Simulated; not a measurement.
# Electron bands of Zr₂CO₂

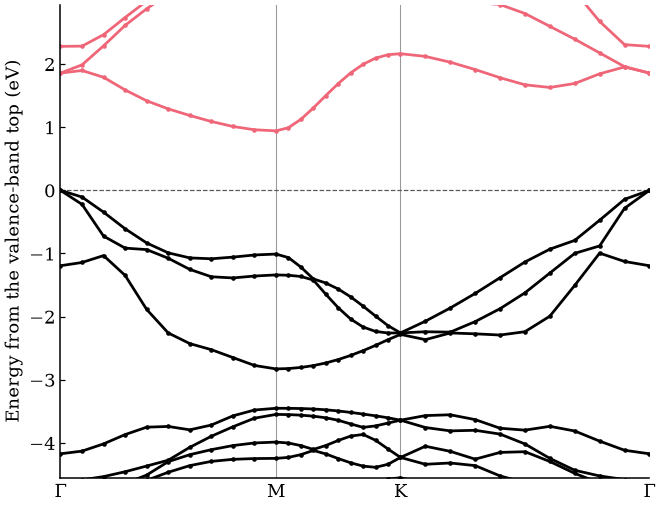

A single layer of Zr₂CO₂ with a hexagonal cell, 4.6 Å from its lowest to its highest nuclei, a = 3.291 Å in the plane. The bands below were calculated with the PBE functional (a plane-wave cutoff of 420 eV and 6 × 6 × 1 k-points). Dots are the computed points. Zero is the top of the valence band.

On the lines shown, the highest filled state is at Γ, the lowest empty one at M. The gap between them is 0.94 eV and indirect; the smallest vertical gap is 1.86 eV, at Γ. The uppermost set of filled bands, three in number, spans 2.8 eV on these lines. Gaps from PBE tend to fall short of measured ones, often by a third or more.

The run (SCF and bands, PBE, Zr2CO2, 5 atoms, k-mesh 6×6×1, cutoff 420 eV) took 2.8 s on 4 threads of Arm Neoverse V1, shared host.
